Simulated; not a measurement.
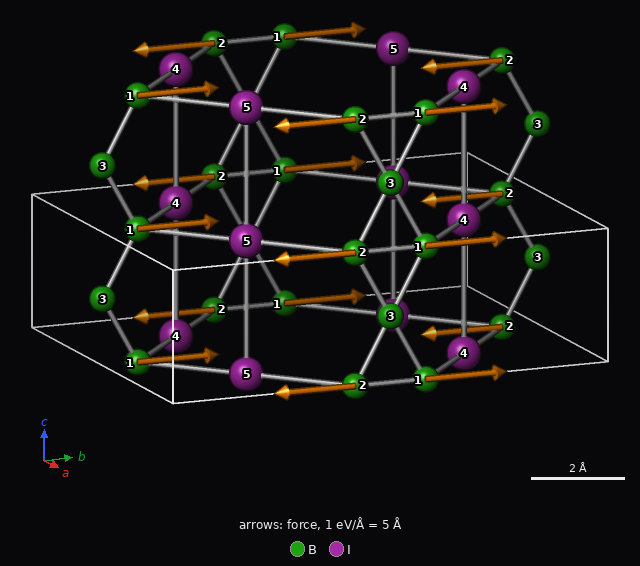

Starting geometry of crystalline B3I2 (built on the random type) (coarse preliminary run) with the computed forces as orange arrows. The picture is a ball-and-stick view of the conventional cell (2 times the calculation's cell), repeated 1 × 1 × 2 with one cell outlined, seen slightly off an axis. Lengths and directions refer to the drawn axes.

Case: random cell with space group Cmmm (No. 65).

Level of theory: DFT PBE, scalar-relativistic, plane waves, PAW.

Input
```yaml
crystal:
  lattice:
    - [3.9289355335, -5.1206416655, 0.0]
    - [3.9289355335, 5.1206416655, 0.0]
    - [0.0, 0.0, 2.9692931012]
  atoms:
    - { symbol: B, position: [0.4188399049, 0.5811600951, 0.0] }
    - { symbol: B, position: [0.5811600951, 0.4188399049, 0.0] }
    - { symbol: B, position: [0.5, 0.5, 0.5] }
    - { symbol: I, position: [0.0, 0.5, 0.0] }
    - { symbol: I, position: [0.5, 0.0, 0.0] }
basis:
  ecutwfc: 420
kpoints:
  mp_grid: { grid: [4, 4, 6] }
hamiltonian:
  xc: pbe
scf:
  occupations: { method: gaussian, width: 0.1 }
  lower_state_search: "off"
output:
  forces: true
  stress: true
  eigenvalues: true
relax:
  adjacent_minimum: "off"
  f_tol: 0.04
  max_steps: 70
  cell: { stress_tol: 0.4 }
```

Run as
```bash
dft run input.yaml --threads 1 --pin off --max-ram 2560MiB --backend cpu --events-out ev --progress --plain --runs-dir out
```

> Is this structure relaxed? If not, where do the atoms go?

It isn't relaxed: the largest force vector, on B atoms, is 0.39 eV/Å. The atoms end up moving mostly along the starting forces (cosine between the two patterns 1.00). The energy falls by 0.186 eV per cell of the calculation in 3 accepted moves (4 points after the start). The largest force component goes from 0.39 to 0.015 eV/Å. The pressure goes from 0.71 to −0.10 GPa. The SCF was repeated once at an unchanged geometry on a basis and grid sized afresh for the cell, which shifted the energy by 1.1 meV per cell of the calculation at most. The largest moves relative to the cell, 0.065 Å, are those of B1 and B2. B1 goes along +b. I stays in place. The drawn cell changes as follows: a 7.858 → 7.808 Å (−0.6 %), b 10.241 → 9.536 Å (−6.9 %), c 2.969 → 3.059 Å (+3.0 %); the volume changes by −4.7 %. Near-neighbour distances that change, for instance: B1–I4 2.617 → 2.489 Å, I4–I4 2.969 → 3.059 Å, B1–B3 1.701 → 1.745 Å, B1–B2 1.662 → 1.679 Å. Bond angles that change, for instance: I4–B1–I5 97.3° → 103.3°, B2–B1–I4 131.4° → 128.4°. The space group stays Cmmm (No. 65).

Timing: the PBE cell relaxation behind this (5 atoms in its input) needed 25 s of wall time on one thread of Intel Xeon Platinum 8375C (Ice Lake), with a peak memory of 0.42 GiB. The host was shared with other jobs. The program was a development build.
